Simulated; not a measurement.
## CsSe4Cl (built on the sites of a database entry of CsClO4): cost and accuracy of phonon frequencies

Wanted: the same phonon run on CsSe4Cl (built on the sites of a database entry of CsClO4) at several levels of theory.

Method: DFT PBEsol, scalar-relativistic, plane waves, PAW, in the first sound run; inputs show where later runs differ.

The structure was built from a prototype and need not be the compound's stable phase.

**1. Set-up**

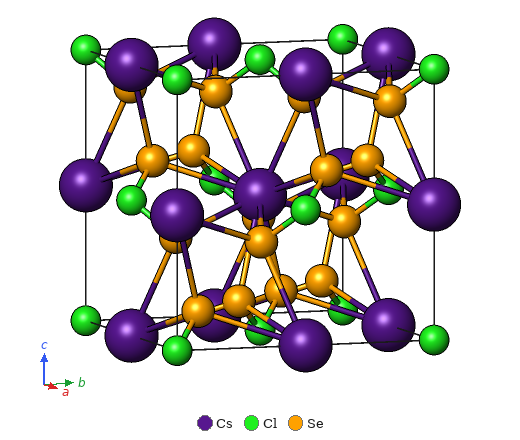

The starting structure, seen slightly off an axis (caesium purple, chlorine green, selenium orange). This picture shows the conventional cell, with its axes. Bonds to atoms that aren't drawn are left out. Some periodic images of atoms are drawn too.

**2. Coarse relaxation**

The start is far from rest, so a relaxation with loose tolerances brings it close first.

The input, input.yaml:

```yaml
crystal:
  lattice:
    - [0.0, 4.3067, 4.3067]
    - [4.3067, 0.0, 4.3067]
    - [4.3067, 4.3067, 0.0]
  atoms:
    - { symbol: Cs, position: [0.5, 0.5, 0.5] }
    - { symbol: Cl, position: [0.0, 0.0, 0.0] }
    - { symbol: Se, position: [0.127, 0.127, 0.127] }
    - { symbol: Se, position: [0.619, 0.127, 0.127] }
    - { symbol: Se, position: [0.127, 0.127, 0.619] }
    - { symbol: Se, position: [0.127, 0.619, 0.127] }
kpoints:
  mp_grid: { grid: [4, 4, 4] }
hamiltonian:
  xc: pbesol
scf:
  occupations: { method: gaussian, width: 0.1 }
output:
  forces: true
  stress: true
  eigenvalues: true
relax:
  adjacent_minimum: "off"
  f_tol: 0.05
  max_steps: 80
  cell: { stress_tol: 0.5 }
```

On the command line:

```sh
dft run input.yaml --threads 8 --pin off --max-ram 14336MiB --backend cpu --events-out ev --progress --plain --runs-dir out
```

Numbers of over 12 decimals in the logs are rounded to 6 here.

What it wrote:

```text
The last accepted step is kept in <dir> (removed where the run ends without a failure and the disk answers)
Engine: dft, aarch64-unknown-linux-gnu
Pseudopotentials: kind: paw
Pseudopotential: Cs, paw, valence charge 9, recommended cutoff 420 eV (normal), Cs.paw
Pseudopotential: Cl, paw, valence charge 7, recommended cutoff 420 eV (normal), Cl.paw
[...]
- [4.919295, 0, 4.919295]
    - [4.919295, 4.919295, 0]
  atoms:
    - { symbol: Cs, position: [0.500000, 0.500000, 0.500000] }
    - { symbol: Cl, position: [-7.216769748976635e-19, 1.846150400900986e-19, -5.202787493448327e-19] }
    - { symbol: Se, position: [0.151283, 0.151283, 0.151283] }
    - { symbol: Se, position: [0.546152, 0.151283, 0.151283] }
    - { symbol: Se, position: [0.151283, 0.151283, 0.546152] }
    - { symbol: Se, position: [0.151283, 0.546152, 0.151283] }
[key lines of the parts left out:]
SCF converged after 6 iterations
Free energy (F): -28342.964717 eV
Fermi energy:    3.975435 eV
P = ⅓ Tr σ = -0.0001 GPa (-0.001 kbar)
```

Wall time 8.5 s (8 threads of Arm Neoverse V2, shared host); peak memory 0.75 GiB; 56 s of CPU time.

Step by step:

| step | energy less that of the first step (eV) | largest force component (eV/Å) | pressure (GPa) | volume (Å³) |
| --- | --- | --- | --- | --- |
| 1 | 0.0000 | 4.9146 | 26.93 | 159.76 |
| 2 | -5.7166 | 1.7805 | 9.26 | 184.24 |
| 3 | -7.3101 | 0.7520 | 4.68 | 200.05 |
| 4 | -7.9194 | 0.2120 | 1.19 | 222.34 |
| 5 | -7.9861 | 0.0297 | 0.38 | 231.07 |
| 6* | -8.0082 | 0.0308 | 0.59 | 231.07 |
| 7 | -8.0194 | 0.0685 | -0.21 | 239.26 |
| 8 | -8.0217 | 0.0000 | 0.00 | 238.09 |
| 9* | -8.0220 | 0.0000 | 0.00 | 238.09 |

Relaxation steps marked * repeat the geometry before them on a plane-wave basis chosen anew for their cell, so energy and pressure can jump there.

The run keeps the 24 symmetry operations that it works with, so distortions that break them were not tested.

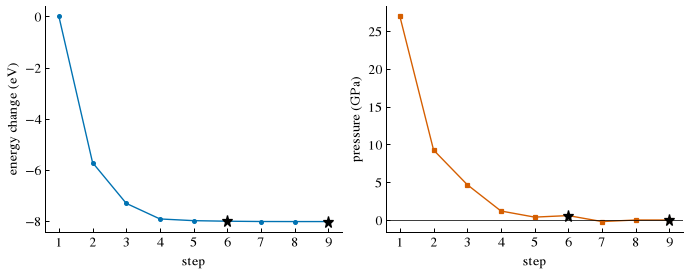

Energy and pressure along the relaxation. Stars mark steps on a basis chosen anew.

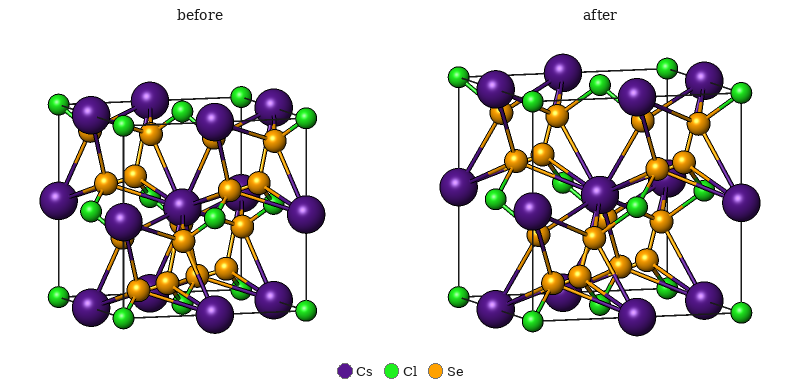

Before and after, at one scale. Bonds to atoms that aren't drawn are left out.

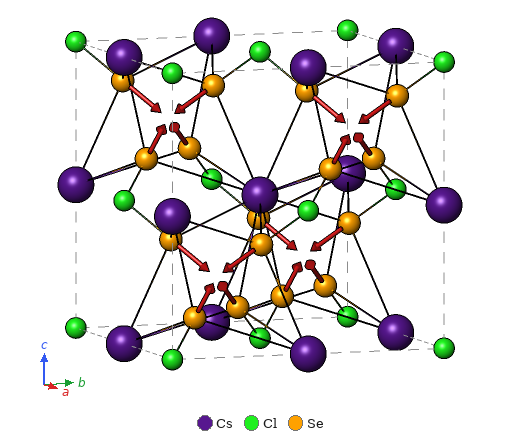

Displacements in the relaxation, exaggerated, measured against the changing cell; the longest in the cell stands for 0.41 Å. Bonds to atoms that aren't drawn are left out. Some periodic images of atoms are drawn too.

| cell as run | before | after | change |
| --- | --- | --- | --- |
| a (Å) | 6.091 | 6.957 | +14.2 % |
| b (Å) | 6.091 | 6.957 | +14.2 % |
| c (Å) | 6.091 | 6.957 | +14.2 % |
| volume (Å³/atom) | 26.63 | 39.68 | +49.0 % |

The atoms that moved most (Å, as changes of fractional coordinates times the final cell):

| atom | dx | dy | dz | length |
| --- | --- | --- | --- | --- |
| Se3 | 0.239 | 0.239 | 0.239 | 0.414 |
| Se4 | 0.239 | -0.239 | -0.239 | 0.414 |
| Se5 | -0.239 | -0.239 | 0.239 | 0.414 |
| Se6 | -0.239 | 0.239 | -0.239 | 0.414 |

This step gave:

| Item | Value |
| --- | --- |
| pressure | -9.44e-5 GPa |
| volume per atom | 39.68 Å³ |
| gap on the k-mesh | 0 eV |

In this step the volume went from 26.63 to 39.68 Å³/atom.

**3. Bringing the structure to rest**

Harmonic phonons are second derivatives at a point where the forces vanish, and they are wanted at zero stress, so atoms and cell are relaxed first.

The input, input.yaml:

```yaml
crystal:
  lattice:
    - [0.0, 4.9192945774, 4.9192945774]
    - [4.9192945774, 0.0, 4.9192945774]
    - [4.9192945774, 4.9192945774, 0.0]
  atoms:
    - { symbol: Cs, position: [0.5, 0.5, 0.5] }
    - { symbol: Cl, position: [0.0, 0.0, 0.0] }
    - { symbol: Se, position: [0.1512827519, 0.1512827519, 0.1512827519] }
    - { symbol: Se, position: [0.5461517443, 0.1512827519, 0.1512827519] }
    - { symbol: Se, position: [0.1512827519, 0.1512827519, 0.5461517443] }
    - { symbol: Se, position: [0.1512827519, 0.5461517443, 0.1512827519] }
kpoints:
  mp_grid: { grid: [6, 6, 6] }
hamiltonian:
  xc: pbesol
scf:
  occupations: { method: gaussian, width: 0.1 }
output:
  forces: true
  stress: true
  eigenvalues: true
  write_density: true
  write_potential: true
  elf: true
  volumetric_format: npy
relax:
  adjacent_minimum: "off"
  f_tol: 0.005
  max_steps: 80
  cell: { stress_tol: 0.05 }
```

What it wrote:

```text
[...]
Crystal: 6 atoms, lattice volume = 238.089 Å³
Basis set: ecut = 420 eV, 4645 PW (Γ), exchange–correlation on 96×96×96 points (8 copies of the dense FFT grid, shifted against one another)
Bands: 48, of which v1, the nominal top of the filled ones, is band 40 counted from 1 (39 counted from 0)
Symmetry: 24 space group operations
[...]
k-points: 16 of 216 (time reversal used)
[...]
SCF iter   1: F=—  HF=-28342.968313 eV  |F-HF|=—  |Δ(HF+E_count)|=         —  Δρ=2.79e-3  dr2=2.34e-2  ethr=1.77e-3  ⟨swp⟩=7.8  Hψ=3054  notcnv=0
[...]
SCF iter   7: F=-28342.968318 eV  HF=-28342.968318 eV  |F-HF|=3.34e-9  |Δ(HF+E_count)|=   2.11e-7  Δρ=4.97e-6  dr2=7.12e-8  ethr=1.25e-10  ⟨swp⟩=12.6  Hψ=5662  notcnv=0
SCF 1 converged in 7 iterations: F = -28342.968318 eV  dr2 = 7.12e-8
[...]
relax step   1: F+E_penalty+E_count = -28342.96831758 eV  Δ(F+E_penalty+E_count) = +0.000e0 eV  max|allowed force component| = 4.661e-3 eV/Å  Δτ_max = 0.0000 Å  P = -0.011 GPa  Ω = 238.089 Å³  (7 SCF iters, dr2 threshold 1.00e-7 eV, accepted)
[...]
SCF iter   5: F=-28342.968318 eV  HF=-28342.968318 eV  |F-HF|=2.18e-11  |Δ(HF+E_count)|=  2.91e-11  Δρ=1.24e-7  dr2=4.54e-11  ethr=1.00e-12  ⟨swp⟩=6.7  Hψ=4261  notcnv=0
SCF 2 converged in 5 iterations: F = -28342.968318 eV  dr2 = 4.54e-11
[...]
relax step   2: F+E_penalty+E_count = -28342.96831760 eV  Δ(F+E_penalty+E_count) = -1.754e-8 eV  max|allowed force component| = 4.669e-3 eV/Å  Δτ_max = 0.0000 Å  P = -0.011 GPa  Ω = 238.089 Å³  stress off target by 1.05e-2 GPa  SCF on the basis re-selected at this cell (its energy is not comparable with the rows above)  (5 SCF iters)
[...]
WARN: The output density's exchange-correlation potential varies sharply where the density is thin. Do not read a vacuum level from v_tot or v_xc, or from such a field of the output density. On a cell that repeats whose density bears no net charge and no dipole along the vacuum's axis use v_es (v_loc + v_h of the components); under efield.dipole_correction with no amplitude use v_es + v_field, which holds any externa [...]
SCF converged after 5 iterations
Free energy (F): -28342.968318 eV
[...]
Internal energy: -28342.922730 eV  (E = F + TS)
E sigma→0 (E₀):  -28342.945524 eV
Entropy (-TS):   -0.045587 eV (-7.598 meV/atom)
Fermi energy:    3.986711 eV
[...]
--- Forces (eV/Å), atoms counted from 1 ---
  atom   1  Cs    -0.00000000    -0.00000000     0.00000000
  atom   2  Cl    -0.00000000     0.00000000     0.00000000
  atom   3  Se    -0.00466936    -0.00466936    -0.00466936
  atom   4  Se    -0.00466936     0.00466936     0.00466936
  atom   5  Se     0.00466936     0.00466936    -0.00466936
  atom   6  Se     0.00466936    -0.00466936     0.00466936
  max |Σ_I F_I| component: 4.69e-16 eV/Å
--- Stress (GPa, compression-positive) ---
       -0.010505      -0.000000      -0.000000
        0.000000      -0.010505      -0.000000
        0.000000      -0.000000      -0.010505
  P = ⅓ Tr σ = -0.0105 GPa (-0.105 kbar)
--- Band table (eV; the first three rows and the last of 16) ---
  k-point 0: bands = [... 36 lower, 1.6882, 1.6882, 4.2181, 4.2181, 4.2181, 4.9841, 4.9841, 4.9841, ... 4 higher]
  k-point 1: bands = [... 36 lower, 1.5966, 1.5966, 4.0436, 4.0436, 4.2213, 4.9501, 5.1320, 5.1320, ... 4 higher]
  k-point 2: bands = [... 36 lower, 1.4195, 1.4195, 3.8021, 3.8021, 4.2277, 4.9097, 5.3262, 5.3262, ... 4 higher]
  k-point 15: bands = [... 36 lower, 1.4023, 1.9590, 3.4268, 3.7211, 4.0736, 4.5186, 5.6127, 5.7715, ... 4 higher]
--- Relaxed structure (1 steps of the walk, 1 accepted, 1 SCFs on fresh bases) ---
[...]
cell:  # Å, volume = 238.0885 Å³
    - [0.0, 4.9192945774, 4.9192945774]
    - [4.9192945774, 0.0, 4.9192945774]
    - [4.9192945774, 4.9192945774, 0.0]
  atoms:
    - { symbol: Cs, position: [0.500000, 0.500000, 0.500000] }
    - { symbol: Cl, position: [0.0, 0.0, 0.0] }
    - { symbol: Se, position: [0.151283, 0.151283, 0.151283] }
    - { symbol: Se, position: [0.5461517443, 0.151283, 0.1512827519] }
    - { symbol: Se, position: [0.151283, 0.151283, 0.5461517443] }
    - { symbol: Se, position: [0.151283, 0.5461517443, 0.1512827519] }
```

The job ended after 4.4 s (8 threads; peak memory 0.87 GiB; 31 s of CPU time).

Little changed from the start: no atom moved by 0.005 Å and no cell edge by 0.1 %.

Numbers from this step:

* pressure: -0.01050 GPa

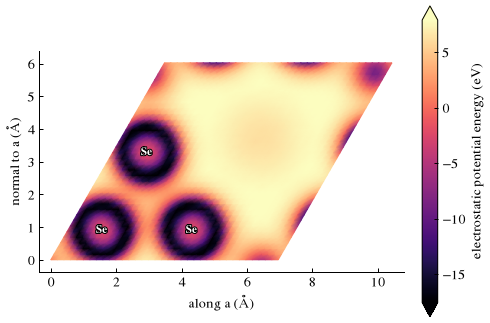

Electrostatic potential energy in the ac plane of the cell as run, not the conventional one, at fractional y = 0.151, with atoms of Se within 0.2 Å of it. With pseudopotentials it is smooth inside the atoms' cores, unlike the true potential.

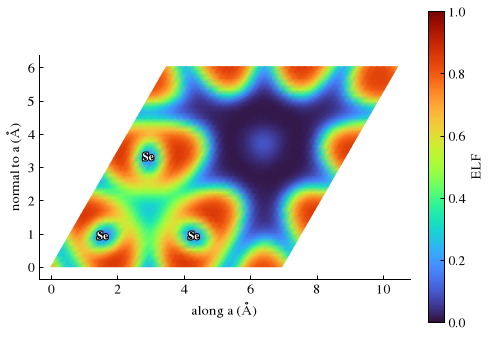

ELF in the ac plane of the cell as run, not the conventional one, at fractional y = 0.151, with atoms of Se within 0.2 Å of it. It is the smooth field of the valence electrons, not physical close to the nuclei.

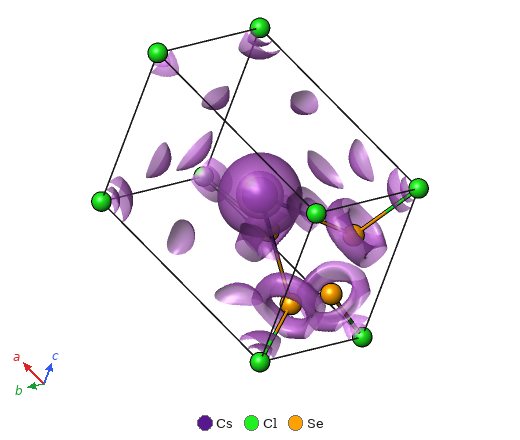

Surface of ELF = 0.82. Drawn on the cell as run, not the conventional one. Bonds to atoms that aren't drawn are left out.

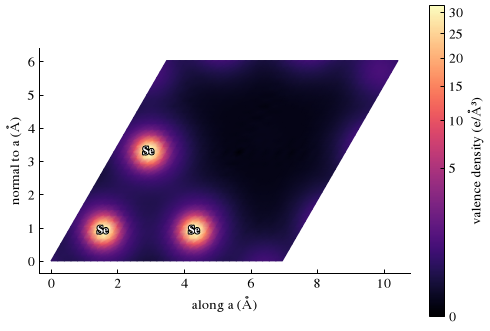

Valence density in the ac plane of the cell as run, not the conventional one, at fractional y = 0.151, with atoms of Se within 0.2 Å of it. It is the smooth field of the valence electrons, not physical close to the nuclei. The colour scale is stretched toward low values.

In this step the volume went from 39.68 to 39.68 Å³/atom.

**4. Relaxing to small forces for the phonons**

Phonons need a cell at rest on their own settings, so the relaxation is repeated with tight tolerances on forces and stress on the k mesh and occupations of the first response run.

input.yaml, the sections that differ from step 3:

```yaml
scf:
  occupations: { method: methfessel_paxton, width: 0.2 }
output:
  forces: true
  stress: true
  eigenvalues: true
relax:
  adjacent_minimum: "off"
  f_tol: 0.001
  max_steps: 60
  cell: { stress_tol: 0.01 }
# crystal, kpoints, hamiltonian: as in step 3
```

What it wrote:

```text
[...]
Crystal: 6 atoms, lattice volume = 238.089 Å³
Basis set: ecut = 420 eV, 4645 PW (Γ), exchange–correlation on 96×96×96 points (8 copies of the dense FFT grid, shifted against one another)
Bands: 48, of which v1, the nominal top of the filled ones, is band 40 counted from 1 (39 counted from 0)
Symmetry: 24 space group operations
[...]
k-points: 16 of 216 (time reversal used)
[...]
cell:  # Å, volume = 237.6098 Å³
    - [0, 4.915995, 4.915995]
    - [4.915995, 0, 4.915995]
    - [4.915995, 4.915995, 0]
  atoms:
    - { symbol: Cs, position: [0.5, 0.5, 0.5] }
    - { symbol: Cl, position: [0, 0, 0] }
    - { symbol: Se, position: [0.151207, 0.151207, 0.151207] }
    - { symbol: Se, position: [0.546380, 0.151207, 0.151207] }
    - { symbol: Se, position: [0.151207, 0.151207, 0.546380] }
    - { symbol: Se, position: [0.151207, 0.546380, 0.151207] }
[key lines of the parts left out:]
SCF converged after 5 iterations
Free energy (F): -28342.950615 eV
Fermi energy:    3.989490 eV
P = ⅓ Tr σ = 0.0021 GPa (0.021 kbar)
```

Elapsed: 7.4 s, on 8 threads; peak memory 0.88 GiB; 53 s of CPU time.

Little changed from the start: no atom moved by 0.005 Å and no cell edge by 0.1 %.

Numbers from this step:

```
pressure        : 0.002064 GPa
volume per atom : 39.60 Å³
```

The largest force component left is 0.42 meV/Å and the pressure is 0.002 GPa, within the tolerances set. The cell now holds 39.60 Å³/atom.

**5. Phonons at this level, cutoff 420 eV, spin none**

Phonons at the base level, against which the other rungs are read.

The input, input.yaml:

```yaml
crystal:
  lattice:
    - [0.0, 4.9159953099, 4.9159953099]
    - [4.9159953099, 0.0, 4.9159953099]
    - [4.9159953099, 4.9159953099, 0.0]
  atoms:
    - { symbol: Cs, position: [0.5, 0.5, 0.5] }
    - { symbol: Cl, position: [0.0, 0.0, 0.0] }
    - { symbol: Se, position: [0.1512066273, 0.1512066273, 0.1512066273] }
    - { symbol: Se, position: [0.5463801182, 0.1512066273, 0.1512066273] }
    - { symbol: Se, position: [0.1512066273, 0.1512066273, 0.5463801182] }
    - { symbol: Se, position: [0.1512066273, 0.5463801182, 0.1512066273] }
kpoints:
  mp_grid: { grid: [6, 6, 6] }
hamiltonian:
  xc: pbesol
scf:
  occupations: { method: methfessel_paxton, width: 0.2 }
output:
  eigenvalues: true
phonons:
  method: dfpt
```

What it wrote:

```text
[...]
Crystal: 6 atoms, lattice volume = 237.610 Å³
Basis set: ecut = 420 eV, 4645 PW (Γ), exchange–correlation on 96×96×96 points (8 copies of the dense FFT grid, shifted against one another)
Bands: 48, of which v1, the nominal top of the filled ones, is band 40 counted from 1 (39 counted from 0)
Symmetry: 24 space group operations
k-points: 68 of 216 (irreducible under 2 space group operations, time reversal used)
[...]
SCF iter   1: F=—  HF=-28342.950441 eV  |F-HF|=—  |Δ(HF+E_count)|=         —  Δρ=2.78e-3  dr2=2.32e-2  ethr=1.77e-3  ⟨swp⟩=7.3  Hψ=12832  notcnv=0
[...]
SCF iter  10: F=-28342.950615 eV  HF=-28342.950615 eV  |F-HF|=2.18e-11  |Δ(HF+E_count)|=  7.28e-11  S|Δr|=    0.00e0  Δρ=5.42e-8  dr2=9.33e-12  ethr=1.00e-12  ⟨swp⟩=9.8  Hψ=19502  notcnv=0
SCF 1 converged in 10 iterations: F = -28342.950615 eV  dr2 = 9.33e-12
[...]
DFPT response loops at Γ: preconditioner auto → none (partly filled bands, converged f_vac=0.263); β = 0.50; Broyden in place of MSR1
SCF converged after 10 iterations
[...]
Free energy (F): -28342.950615 eV
[...]
Internal energy: -28342.934769 eV  (E = F + TS)
E sigma→0 (E₀):  -28342.946654 eV
Entropy (-TS):   -0.015846 eV (-2.641 meV/atom)
Fermi energy:    3.989491 eV
[...]
--- Band table (eV; the first three rows and the last of 68) ---
  k-point 0: bands = [... 36 lower, 1.7061, 1.7061, 4.2334, 4.2334, 4.2334, 5.0009, 5.0009, 5.0009, ... 4 higher]
  k-point 1: bands = [... 36 lower, 1.6140, 1.6140, 4.0577, 4.0577, 4.2366, 4.9679, 5.1499, 5.1499, ... 4 higher]
  k-point 2: bands = [... 36 lower, 1.4354, 1.4354, 3.8148, 3.8148, 4.2431, 4.9292, 5.3454, 5.3454, ... 4 higher]
  k-point 67: bands = [... 36 lower, 1.3601, 1.3601, 3.7184, 3.7184, 4.2463, 4.9164, 5.4205, 5.4205, ... 4 higher]
--- Phonons (Γ-DFPT): 3 representative perturbations + reference, on 68 of 216 k-points (Σ response iterations 10) ---
  k mesh reduced under 2 symmetry operations, with k and −k counted as one. Each operation leaves every solved perturbation unchanged. A smaller set is not used because it would not reduce the number of displacements times k-points to solve
  ASR residual: 9.213e-5 → 0.000e0 eV/Å²; symmetrization residual: 3.722e-6 eV/Å²
  ASR residual per site (eV/Å²): 9.21e-5 2.84e-5 3.75e-5 3.75e-5 3.75e-5 3.75e-5
  Γ frequencies (cm⁻¹): -128.99 -128.99 -128.99 -110.69 -110.69 0.00 0.00 0.00 30.01 30.01 30.01 44.14 44.14 44.14 149.21 149.21 149.21 229.63
  non-analytic LO–TO correction: not included (Born effective charges unavailable; polar crystals: no LO–TO splitting at Γ)
```

The job ended after 47 s (8 threads; peak memory 3 GiB; 6 min of CPU time).

Numbers from this step:

* sum-rule residual before enforcement: 9.21e-5 eV/Å²
* point group: -43m
* highest optical mode at the zone centre (no LO-TO term): 229.6 cm⁻¹
* lowest optical zone-centre mode: -129.0 cm⁻¹

Patterns of degenerate modes are one choice out of their space. The modes at Γ (shares of kinetic energy by element, %) (negative means imaginary):

| mode | frequency (cm⁻¹) | symmetry | Cs % | Cl % | Se % |
| --- | --- | --- | --- | --- | --- |
| 1 | -129.0 | T2 | 1 | 1 | 99 |
| 2 | -129.0 | T2 | 1 | 1 | 99 |
| 3 | -129.0 | T2 | 1 | 1 | 99 |
| 4 | -110.7 | E | 0 | 0 | 100 |
| 5 | -110.7 | E | 0 | 0 | 100 |
| 6 | 0.0 | acoustic | 27 | 7 | 65 |
| 7 | 0.0 | acoustic | 27 | 7 | 65 |
| 8 | 0.0 | acoustic | 27 | 7 | 65 |
| 9 | 30.0 | T2 | 72 | 3 | 25 |
| 10 | 30.0 | T2 | 72 | 3 | 25 |
| 11 | 30.0 | T2 | 72 | 3 | 25 |
| 12 | 44.1 | T1 | 0 | 0 | 100 |
| 13 | 44.1 | T1 | 0 | 0 | 100 |
| 14 | 44.1 | T1 | 0 | 0 | 100 |
| 15 | 149.2 | T2 | 0 | 89 | 11 |
| 16 | 149.2 | T2 | 0 | 89 | 11 |
| 17 | 149.2 | T2 | 0 | 89 | 11 |
| 18 | 229.6 | A1 | 0 | 0 | 100 |

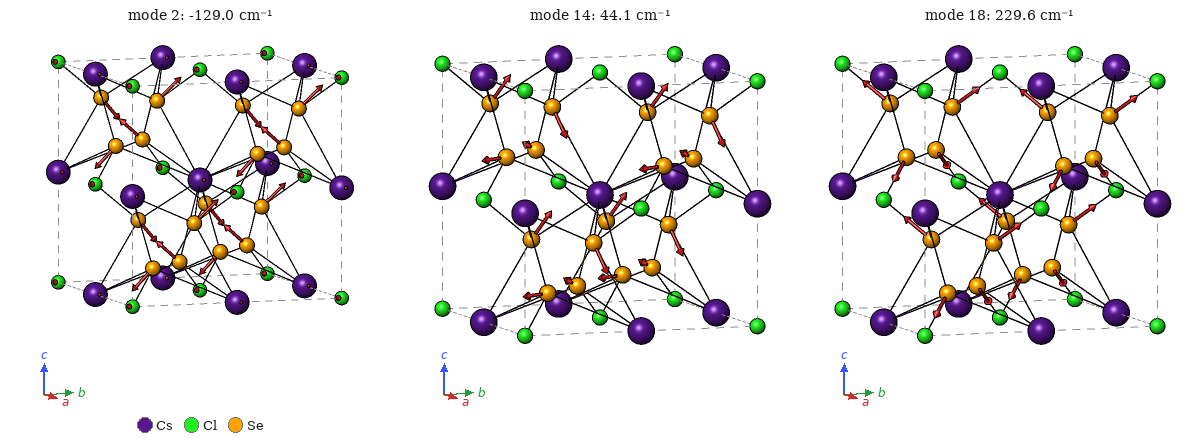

Displacement patterns of modes 2, 14 and 18 at Γ; arrows are exaggerated. Bonds to atoms that aren't drawn are left out. Some periodic images of atoms are drawn too.

Acoustic zeros apart, the lowest mode solved is imaginary, 129.0i cm⁻¹, so the energy falls along it.

[end of part 1 of 3]

[Logs are printed without paths, hosts, clocks, repeated set-up lines and the standing remarks that a program may print on its own settings, such as how far it seeks lower states.]

[Hosts, paths, dates, database ids (printed as entryN), source tags and the programs' standing remarks are cut or masked in the printed files.]
